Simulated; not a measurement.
# Simulated STM of Cu(100)-p(2x2)-Au, bridge site

Wanted: filled- and empty-state images of Cu(100)-p(2x2)-Au, bridge site.

Program: an electronic-structure code. Level of theory: plane-wave DFT, PBE, built-in PAW, in the first sound run; inputs show where later runs differ. Results are calculated unless marked as measured.

## (1) The starting structure

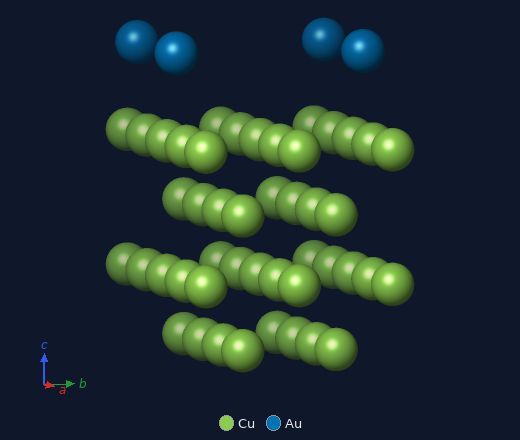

The starting structure, seen from the side, with the c axis up (copper green, gold blue). 2×1×1 cells are drawn. Some periodic images of atoms are drawn too.

The cell holds 17 atoms: 16 Cu and 1 Au. Its edges and angles: a = 5.105 Å, b = 5.105 Å, c = 24.832 Å, α = 90.0°, β = 90.0°, γ = 90.0°. Vacuum lies along c.

## (2) Relaxation

The structure is relaxed first, because levels and dipoles at a surface follow the positions of the outer atoms.

Contents of input.yaml:

```yaml
crystal:
  lattice:
    - [5.1053109602, 0.0, 0.0]
    - [0.0, 5.1053109602, 0.0]
    - [0.0, 0.0, 24.8317506077]
  atoms:
    - { symbol: Cu, position: [0.25, 0.25, 0.3423036955] }
    - { symbol: Cu, position: [0.25, 0.75, 0.3423036955] }
    - { symbol: Cu, position: [0.75, 0.25, 0.3423036955] }
    - { symbol: Cu, position: [0.75, 0.75, 0.3423036955] }
    - { symbol: Cu, position: [0.0, 0.0, 0.4149928921] }
    - { symbol: Cu, position: [0.0, 0.5, 0.4149928921] }
    - { symbol: Cu, position: [0.5, 0.0, 0.4149928921] }
    - { symbol: Cu, position: [0.5, 0.5, 0.4149928921] }
    - { symbol: Cu, position: [0.25, 0.25, 0.4876820886] }
    - { symbol: Cu, position: [0.25, 0.75, 0.4876820886] }
    - { symbol: Cu, position: [0.75, 0.25, 0.4876820886] }
    - { symbol: Cu, position: [0.75, 0.75, 0.4876820886] }
    - { symbol: Cu, position: [0.0, 0.0, 0.5603712851] }
    - { symbol: Cu, position: [0.0, 0.5, 0.5603712851] }
    - { symbol: Cu, position: [0.5, 0.0, 0.5603712851] }
    - { symbol: Cu, position: [0.5, 0.5, 0.5603712851] }
    - { symbol: Au, position: [0.25, 0.0, 0.6576963045] }
kpoints:
  mp_grid: { grid: [6, 6, 1] }
hamiltonian:
  xc: pbe
scf:
  occupations: { method: fermi_dirac, width: 0.1 }
  convergence: { dr2_threshold: 1.0e-08 }
efield:
  axis: 3
  dipole_correction: true
  ramp_position: 0.97
  ramp_width: 0.06
relax:
  f_tol: 0.015
  max_steps: 90
  constraints: [{ sites: [0, 1, 2, 3, 4, 5, 6, 7] }]
output:
  write_potential: true
  write_density: true
  volumetric_format: npy
```

Run with:

```bash
> dft run input.yaml --threads 4 --pin off --max-ram 12288MiB --backend cpu --events-out ev --progress --plain --runs-dir out
```

Numbers of over 12 decimals in the logs are rounded to 6 here.

What it wrote:

```text
Engine: dft, x86_64-unknown-linux-gnu
Pseudopotentials: kind: paw
Pseudopotential: Cu, paw, valence charge 19, recommended cutoff 420 eV (normal), Cu.paw
Pseudopotential: Au, paw, valence charge 19, recommended cutoff 420 eV (normal), Au.paw
Functional definition: PBE
  parameter kappa = 0.804
  parameter beta = 0.066725
  exchange = pbe_x(kappa = kappa, mu = beta*pi^2/3)
  correlation = pbe_c(beta = beta)
Crystal: 17 atoms, lattice volume = 647.220 Å³
Basis set: ecut = 420 eV, 12643 PW (Γ), exchange–correlation on 72×72×360 points (8 copies of the dense FFT grid, shifted against one another)
Bands: 194, of which v1, the nominal top of the filled ones, is band 162 counted from 1 (161 counted from 0)
Symmetry: 4 space group operations
Space group: Pmm2 (ITA 25), of the structure as read, at distance tolerance 8.7e-5 Å
k-points: 16 of 36
Non-local potential: Cu, projectors of the file, l = 0: 3, l = 1: 2, l = 2: 3, l = 3: 1
Non-local potential: Au, projectors of the file, l = 0: 3, l = 1: 2, l = 2: 2, l = 3: 1
PAW form: soft (Blöchl's): semilocal exchange-correlation on the pseudo side does not see the compensation charge
PAW one-centre angular grid: Cu, 590 points (default); XC on 64 Gauss nodes
PAW one-centre angular grid: Au, 590 points (default); XC on 64 Gauss nodes
Initial density: superposition of atomic densities (neutral atoms: chi_scale 0, normalization atom), corrected by the library's trained network
Initial wavefunctions: pseudopotential atomic-orbital guess
Functional: x = pbe(κ = 0.804, μ = 0.219515), c = pbe(β = 0.066725)
SCF iter   1: F=—  HF=-119146.567026 eV  |F-HF|=—  |Δ(HF+E_count)|=         —  Δρ=1.98e-3  dr2=1.07e-1  ethr=1.77e-3  p=-0.029 e·Å  D=-8.12e-3 V/Å  ΔV_dip=0.20 eV  dr2_dipole=2.35e-2  V_vac-E_F(+/−)=4.64/4.44 eV  ⟨swp⟩=7.7  Hψ=13303  notcnv=0  defer=158
efield: sawtooth ramp at fractional position 0.9700 (set: `efield.ramp_position`, or a place that a band, a saddle search or an elastic batch's reference lends), width 0.0600; the density the first Hamiltonian is built on has a dipole p = -0.029 e·Å; the dipole correction subtracts the counter field D = -8.12e-3 V/Å, which shifts the + side's vacuum level by +0.20 eV against the − side's; the planar-averaged density in the ramp window peaks in size at 5.0e-5 e/Å³
preconditioner: auto → LDOS  [metal: Δε(μ)=0.058 eV  Ē_g=7.819 eV  σ=0.100 eV  W_gap=0.14  n_scr=138 (ndim 8)  ℏωp=20.0 eV  f_vac=0.619  D(μ)=6.05/eV (n_scr^D=22)  β→1.0]
SCF iter   2: F=—  HF=-119146.589902 eV  |F-HF|=—  |Δ(HF+E_count)|=   2.29e-2  Δρ=2.54e-3  dr2=3.27e-2  ethr=3.33e-5  p=-0.055 e·Å  D=-1.55e-2 V/Å  ΔV_dip=0.38 eV  dr2_dipole=4.39e-4  V_vac-E_F(+/−)=4.91/4.53 eV  ⟨swp⟩=2.2  Hψ=5995  notcnv=0  defer=287
SCF iter   3: F=—  HF=-119146.585799 eV  |F-HF|=—  |Δ(HF+E_count)|=   4.10e-3  Δρ=1.57e-3  dr2=9.47e-3  ethr=1.01e-5  p=-0.053 e·Å  D=-1.48e-2 V/Å  ΔV_dip=0.37 eV  dr2_dipole=1.70e-4  V_vac-E_F(+/−)=4.89/4.52 eV  ⟨swp⟩=2.1  Hψ=4550  notcnv=0  defer=287
SCF iter   4: F=—  HF=-119146.583878 eV  |F-HF|=—  |Δ(HF+E_count)|=   1.92e-3  Δρ=3.75e-4  dr2=1.06e-3  ethr=2.93e-6  p=-0.055 e·Å  D=-1.54e-2 V/Å  ΔV_dip=0.38 eV  dr2_dipole=4.18e-5  V_vac-E_F(+/−)=4.89/4.51 eV  ⟨swp⟩=2.9  Hψ=4527  notcnv=0  defer=287
SCF iter   5: F=—  HF=-119146.583778 eV  |F-HF|=—  |Δ(HF+E_count)|=   9.97e-5  Δρ=1.14e-4  dr2=1.17e-4  ethr=3.28e-7  p=-0.056 e·Å  D=-1.58e-2 V/Å  ΔV_dip=0.39 eV  dr2_dipole=3.61e-6  V_vac-E_F(+/−)=4.91/4.52 eV  ⟨swp⟩=2.0  Hψ=4368  notcnv=0  defer=287
SCF iter   6: F=—  HF=-119146.583821 eV  |F-HF|=—  |Δ(HF+E_count)|=   4.30e-5  Δρ=1.06e-4  dr2=5.54e-5  ethr=3.61e-8  p=-0.057 e·Å  D=-1.59e-2 V/Å  ΔV_dip=0.40 eV  dr2_dipole=1.09e-7  V_vac-E_F(+/−)=4.91/4.52 eV  ⟨swp⟩=2.0  Hψ=4410  notcnv=0  defer=287
SCF iter   7: F=—  HF=-119146.583829 eV  |F-HF|=—  |Δ(HF+E_count)|=   7.43e-6  Δρ=2.32e-5  dr2=5.26e-6  ethr=1.72e-8  p=-0.057 e·Å  D=-1.60e-2 V/Å  ΔV_dip=0.40 eV  dr2_dipole=1.77e-7  V_vac-E_F(+/−)=4.92/4.52 eV  ⟨swp⟩=2.0  Hψ=4209  notcnv=0  defer=287
SCF iter   8: F=—  HF=-119146.583917 eV  |F-HF|=—  |Δ(HF+E_count)|=   8.83e-5  Δρ=1.08e-5  dr2=6.36e-7  ethr=1.63e-9  p=-0.057 e·Å  D=-1.60e-2 V/Å  ΔV_dip=0.40 eV  dr2_dipole=1.20e-9  V_vac-E_F(+/−)=4.92/4.52 eV  ⟨swp⟩=2.1  Hψ=4349  notcnv=0  defer=285
SCF iter   9: F=—  HF=-119146.583918 eV  |F-HF|=—  |Δ(HF+E_count)|=   9.75e-7  Δρ=8.74e-6  dr2=3.37e-7  ethr=1.97e-10  p=-0.057 e·Å  D=-1.60e-2 V/Å  ΔV_dip=0.40 eV  dr2_dipole=2.77e-9  V_vac-E_F(+/−)=4.92/4.52 eV  ⟨swp⟩=2.1  Hψ=4503  notcnv=0  defer=285
SCF iter  10: F=—  HF=-119146.583918 eV  |F-HF|=—  |Δ(HF+E_count)|=   1.88e-7  Δρ=2.54e-6  dr2=4.21e-8  ethr=1.04e-10  p=-0.057 e·Å  D=-1.60e-2 V/Å  ΔV_dip=0.40 eV  dr2_dipole=5.93e-10  V_vac-E_F(+/−)=4.92/4.52 eV  ⟨swp⟩=2.0  Hψ=4179  notcnv=0  defer=285
SCF iter  11: F=—  HF=-119146.583918 eV  |F-HF|=—  |Δ(HF+E_count)|=   1.46e-7  Δρ=1.25e-6  dr2=1.06e-8  ethr=3.10e-12  p=-0.057 e·Å  D=-1.60e-2 V/Å  ΔV_dip=0.40 eV  dr2_dipole=5.22e-10  V_vac-E_F(+/−)=4.92/4.52 eV  ⟨swp⟩=9.4  Hψ=20364  notcnv=0
SCF iter  12: F=-119146.583918 eV  HF=-119146.583918 eV  |F-HF|=1.78e-8  |Δ(HF+E_count)|=   1.57e-8  Δρ=6.29e-7  dr2=2.18e-9  ethr=3.10e-12  p=-0.057 e·Å  D=-1.60e-2 V/Å  ΔV_dip=0.40 eV  dr2_dipole=2.31e-10  V_vac-E_F(+/−)=4.92/4.52 eV  ⟨swp⟩=8.8  Hψ=18758  notcnv=0
SCF 1 converged in 12 iterations: F = -119146.583918 eV  dr2 = 2.18e-9
  greatest PAW one-centre occupation: 1.000 electrons in one spin orbital (limit 2), on the Cu atom at site 13 (counted from 0), in its partial waves of l = 0
relax step   1: F+E_penalty+E_count = -119146.58391823 eV  Δ(F+E_penalty+E_count) = +0.000e0 eV  max|allowed force component| = 1.526e0 eV/Å  Δτ_max = 0.0000 Å  (12 SCF iters, accepted)
Initial density: handed on by an earlier stage of this run
Initial wavefunctions: those handed on with the density
iter 1 solved again at ethr=1.01e-4 eV; its pass at ethr=3.10e-3 eV (dr2=3.26e-1 eV) is discarded
SCF iter   1: F=—  HF=-119146.878011 eV  |F-HF|=—  |Δ(HF+E_count)|=         —  Δρ=3.94e-3  dr2=3.08e-1  ethr=1.01e-4  p=-0.057 e·Å  D=-1.60e-2 V/Å  ΔV_dip=0.40 eV  dr2_dipole=8.46e-2  V_vac-E_F(+/−)=4.89/4.49 eV  ⟨swp⟩=1.9  Hψ=10286  notcnv=0  defer=298
[...]
SCF iter   1: F=—  HF=-119146.890234 eV  |F-HF|=—  |Δ(HF+E_count)|=         —  Δρ=2.34e-4  dr2=1.86e-4  ethr=6.42e-7  p=-0.016 e·Å  D=-4.42e-3 V/Å  ΔV_dip=0.11 eV  dr2_dipole=1.34e-7  V_vac-E_F(+/−)=4.62/4.51 eV  ⟨swp⟩=3.3  Hψ=5657  notcnv=0  defer=311
efield: sawtooth ramp at fractional position 0.9700 (set: `efield.ramp_position`, or a place that a band, a saddle search or an elastic batch's reference lends), width 0.0600; the density the first Hamiltonian is built on has a dipole p = -0.016 e·Å; the dipole correction subtracts the counter field D = -4.42e-3 V/Å, which shifts the + side's vacuum level by +0.11 eV against the − side's; the planar-averaged density in the ramp window peaks in size at 3.0e-5 e/Å³
preconditioner: auto → LDOS  [metal: Δε(μ)=0.033 eV  Ē_g=7.873 eV  σ=0.100 eV  W_gap=0.08  n_scr=138 (ndim 8)  ℏωp=20.0 eV  f_vac=0.622  D(μ)=6.06/eV (n_scr^D=22)  β→1.0]
SCF iter   2: F=—  HF=-119146.890209 eV  |F-HF|=—  |Δ(HF+E_count)|=   2.47e-5  Δρ=2.24e-4  dr2=2.08e-4  ethr=5.76e-8  p=-0.016 e·Å  D=-4.38e-3 V/Å  ΔV_dip=0.11 eV  dr2_dipole=2.32e-6  V_vac-E_F(+/−)=4.62/4.51 eV  ⟨swp⟩=2.3  Hψ=5975  notcnv=0  defer=311
SCF iter   3: F=—  HF=-119146.890221 eV  |F-HF|=—  |Δ(HF+E_count)|=   1.19e-5  Δρ=2.64e-4  dr2=2.68e-4  ethr=5.76e-8  p=-0.016 e·Å  D=-4.40e-3 V/Å  ΔV_dip=0.11 eV  dr2_dipole=3.44e-6  V_vac-E_F(+/−)=4.62/4.51 eV  ⟨swp⟩=2.2  Hψ=5184  notcnv=0  defer=311
SCF iter   4: F=—  HF=-119146.890179 eV  |F-HF|=—  |Δ(HF+E_count)|=   4.19e-5  Δρ=1.06e-4  dr2=4.34e-5  ethr=5.76e-8  p=-0.016 e·Å  D=-4.40e-3 V/Å  ΔV_dip=0.11 eV  dr2_dipole=1.81e-7  V_vac-E_F(+/−)=4.62/4.51 eV  ⟨swp⟩=2.0  Hψ=4099  notcnv=0  defer=311
SCF iter   5: F=—  HF=-119146.890147 eV  |F-HF|=—  |Δ(HF+E_count)|=   3.14e-5  Δρ=3.19e-5  dr2=3.83e-6  ethr=1.34e-8  p=-0.016 e·Å  D=-4.39e-3 V/Å  ΔV_dip=0.11 eV  dr2_dipole=2.64e-8  V_vac-E_F(+/−)=4.62/4.51 eV  ⟨swp⟩=2.0  Hψ=4646  notcnv=0  defer=311
SCF iter   6: F=—  HF=-119146.890256 eV  |F-HF|=—  |Δ(HF+E_count)|=   1.08e-4  Δρ=5.93e-6  dr2=1.55e-7  ethr=1.19e-9  p=-0.016 e·Å  D=-4.39e-3 V/Å  ΔV_dip=0.11 eV  dr2_dipole=2.08e-9  V_vac-E_F(+/−)=4.62/4.51 eV  ⟨swp⟩=2.1  Hψ=4759  notcnv=0  defer=311
SCF iter   7: F=—  HF=-119146.890256 eV  |F-HF|=—  |Δ(HF+E_count)|=   2.49e-7  Δρ=2.19e-6  dr2=2.08e-8  ethr=4.81e-11  p=-0.016 e·Å  D=-4.39e-3 V/Å  ΔV_dip=0.11 eV  dr2_dipole=9.38e-10  V_vac-E_F(+/−)=4.62/4.51 eV  ⟨swp⟩=2.4  Hψ=5277  notcnv=0  defer=311
SCF iter   8: F=-119146.890256 eV  HF=-119146.890256 eV  |F-HF|=3.49e-8  |Δ(HF+E_count)|=   9.65e-8  Δρ=1.28e-6  dr2=7.35e-9  ethr=3.10e-12  p=-0.016 e·Å  D=-4.39e-3 V/Å  ΔV_dip=0.11 eV  dr2_dipole=4.84e-10  V_vac-E_F(+/−)=4.62/4.51 eV  ⟨swp⟩=8.9  Hψ=19614  notcnv=0
SCF 6 converged in 8 iterations: F = -119146.890256 eV  dr2 = 7.35e-9
relax step   6: F+E_penalty+E_count = -119146.89025606 eV  Δ(F+E_penalty+E_count) = -1.394e-4 eV  max|allowed force component| = 1.065e-3 eV/Å  Δτ_max = 0.0043 Å  (8 SCF iters, accepted)
NSCF: frozen V_eff on 16 k-points
the band table was solved once a step of the walk had ended and its energy, with any forces and stress, was formed, with the checks that follow a solve (14603 applications of the Hamiltonian). They found nothing against the state; the energy, forces and stress were not computed again (output.eigenvalues in the input reference)
WARN: The output density's exchange-correlation potential varies sharply where the density is thin. Do not read a vacuum level from v_tot or v_xc, or from such a field of the output density. On a cell that repeats whose density bears no net charge and no dipole along the vacuum's axis use v_es (v_loc + v_h of the components); under efield.dipole_correction with no amplitude use v_es + v_field, which holds any externa [...]
SCF converged after 8 iterations
Free energy (F): -119146.890256 eV
Harris-Foulkes:  -119146.890256 eV  (|F-HF|=3.49e-8)
Internal energy: -119146.690778 eV  (E = F + TS)
E sigma→0 (E₀):  -119146.790517 eV
Entropy (-TS):   -0.199478 eV (-11.734 meV/atom)
Fermi energy:    2.323313 eV
Dipole field:    D = -0.004376 V/Å  (p = -0.015651 e·Å, saw-weighted, corrected)
Work function:   Φ+ = 4.6233 eV   Φ− = 4.5147 eV
Levels:          The Fermi level and band energies are counted from a zero that moves with the ramp; work functions are not
--- Per-component energies (eV) ---
  E_band       = -10603.016722
  E_kinetic    = 5399.073271
  E_local      = -768736.289985  (includes V_loc(G=0)·N_el)
  E_nonlocal   = 6341.784986
  E_hartree    = 378072.599632
  E_xc         = -1647.709559
  E_vxc        = -2105.855779  (∫ρ·V_xc dr)
  E_paw        = -36341.934957  (= ΣΔE_a)
  E_vpaw       = -7645.647658  (= ΣTr[D̂ρ^β])
  E_aug_tail   = 0.005902  (compensation charges beyond the density's cutoff)
  E_efield     = 0.000034  (sawtooth field / dipole correction)
  E_vefield    = -1.288343  (∫n·V_field dr)
  E_ewald      = 297765.779896
  E_smearing   = -0.199478  (= −TS)
  E_closure    = -0.000000  (closes the sum)
  Σ components = -119146.890256   (vs F -119146.890256, Δ=0.00e0)
--- Forces (eV/Å), atoms counted from 1 ---
  atom   1  Cu     0.00000000     0.01266517     0.13213451
  atom   2  Cu     0.00000000    -0.01266517     0.13213451
  atom   3  Cu     0.00000000     0.01554933     0.12269784
  atom   4  Cu     0.00000000    -0.01554933     0.12269784
  atom   5  Cu     0.01478410     0.00000000    -0.08126964
  atom   6  Cu    -0.08209635     0.00000000    -0.17271785
  atom   7  Cu    -0.01478410     0.00000000    -0.08126964
  atom   8  Cu     0.08209635     0.00000000    -0.17271785
  atom   9  Cu     0.00000000    -0.00081857    -0.00013345
  atom  10  Cu     0.00000000     0.00081857    -0.00013345
  atom  11  Cu     0.00000000    -0.00046073    -0.00101853
  atom  12  Cu     0.00000000     0.00046073    -0.00101853
  atom  13  Cu    -0.00028621     0.00000000     0.00043174
  atom  14  Cu    -0.00027952     0.00000000     0.00037242
  atom  15  Cu     0.00028621     0.00000000     0.00043174
  atom  16  Cu     0.00027952     0.00000000     0.00037242
  atom  17  Au     0.00000000     0.00000000    -0.00106470
  max |Σ_I F_I| component: 7.06e-5 eV/Å
--- Band table (eV; the first three rows and the last of 16) ---
  k-point 0: bands = [... 158 lower, 2.0016, 2.0158, 2.0193, 2.2914, 2.2914, 2.3375, 2.3798, 2.7737, ... 28 higher]
  k-point 1: bands = [... 158 lower, 1.2490, 2.2069, 2.2163, 2.4869, 2.5576, 2.6254, 3.0680, 3.6650, ... 28 higher]
  k-point 2: bands = [... 158 lower, 1.4969, 2.0963, 2.5780, 2.5995, 3.2635, 3.3117, 3.5455, 3.7264, ... 28 higher]
  k-point 15: bands = [... 158 lower, 1.1792, 1.2175, 1.2609, 1.9042, 2.5537, 2.6537, 2.6592, 3.4310, ... 28 higher]
--- Relaxed structure (6 steps of the walk, 6 accepted, 0 SCFs on fresh bases) ---
  F+E_penalty+E_count = -119146.89025606 eV   max|allowed force component| = 1.065e-3 eV/Å
  atoms:
    - { symbol: Cu, position: [0.25, 0.25, 0.3423036955] }
    - { symbol: Cu, position: [0.25, 0.750000, 0.3423036955] }
    - { symbol: Cu, position: [0.750000, 0.25, 0.3423036955] }
    - { symbol: Cu, position: [0.750000, 0.750000, 0.3423036955] }
    - { symbol: Cu, position: [0.0, 0.0, 0.414993] }
    - { symbol: Cu, position: [0.0, 0.5, 0.414993] }
    - { symbol: Cu, position: [0.5, 0.0, 0.414993] }
    - { symbol: Cu, position: [0.5, 0.5, 0.414993] }
    - { symbol: Cu, position: [0.25, 0.252627, 0.488549] }
    - { symbol: Cu, position: [0.25, 0.747373, 0.488549] }
    - { symbol: Cu, position: [0.750000, 0.251982, 0.489460] }
    - { symbol: Cu, position: [0.750000, 0.748018, 0.489460] }
    - { symbol: Cu, position: [-0.00617, 0.0, 0.559929] }
    - { symbol: Cu, position: [0.00188264, 0.5, 0.563176] }
    - { symbol: Cu, position: [0.506170, 0.0, 0.559929] }
    - { symbol: Cu, position: [0.498117, 0.5, 0.563176] }
    - { symbol: Au, position: [0.25, 0.0, 0.644492] }
```

Elapsed: 4 min, on 4 threads of Intel Xeon Platinum 8488C (Sapphire Rapids), shared host; peak memory 3.2 GiB; 16 min of CPU time.

Step by step:

```
step  energy less that of the first step (eV)  largest force component (eV/Å)
   1                                   0.0000                          1.5261
   2                                  -0.2549                          0.6803
   3                                  -0.2828                          0.6181
   4                                  -0.3039                          0.1036
   5                                  -0.3062                          0.0169
   6                                  -0.3063                          0.0011
```

The run keeps the 4 symmetry operations that it works with, so distortions that break them were not tested.

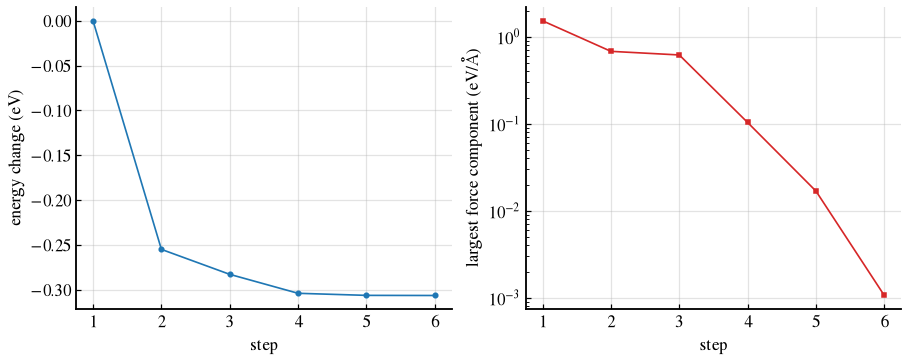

Energy and largest force along the relaxation.

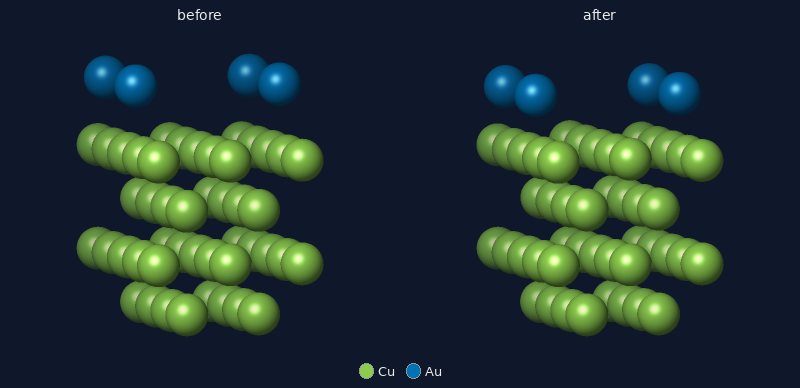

The structure before and after the relaxation, drawn at the same scale.

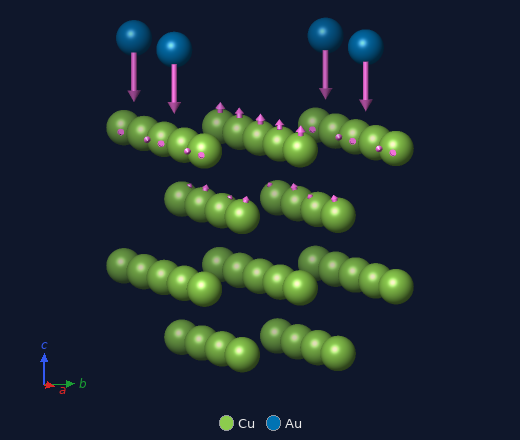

Displacements in the relaxation, exaggerated; the longest in the cell stands for 0.33 Å. 2×1×1 cells are drawn. Some periodic images of atoms are drawn too.

The atoms that moved most (Å):

```
atom      dx      dy      dz  length
Au17   0.000   0.000  -0.328   0.328
Cu16  -0.010   0.000   0.070   0.070
Cu14   0.010   0.000   0.070   0.070
Cu12   0.000  -0.010   0.044   0.045
Cu11   0.000   0.010   0.044   0.045
Cu13  -0.031   0.000  -0.011   0.033
Cu15   0.031   0.000  -0.011   0.033
 Cu9   0.000   0.013   0.022   0.025
```

This step gave:

- energy at zero smearing: -119146.7905 eV
- work function, upper face: 4.623 eV
- work function, lower face: 4.515 eV
- dipole along the normal: -0.01565 e·Å
- step between the vacuum levels: 0.1087 eV

The relaxation took 6 steps and lowered the energy by 0.31 eV; the largest force on the free atoms ends at 0.0011 eV/Å.

The work function of the upper face is 4.62 eV.

[end of part 1 of 3]

[Logs are printed without paths, hosts, clocks, repeated set-up lines and the standing remarks that a program may print on its own settings, such as how far it seeks lower states.]

[Hosts, paths, dates, database ids (printed as entryN), source tags and the programs' standing remarks are cut or masked in the printed files.]
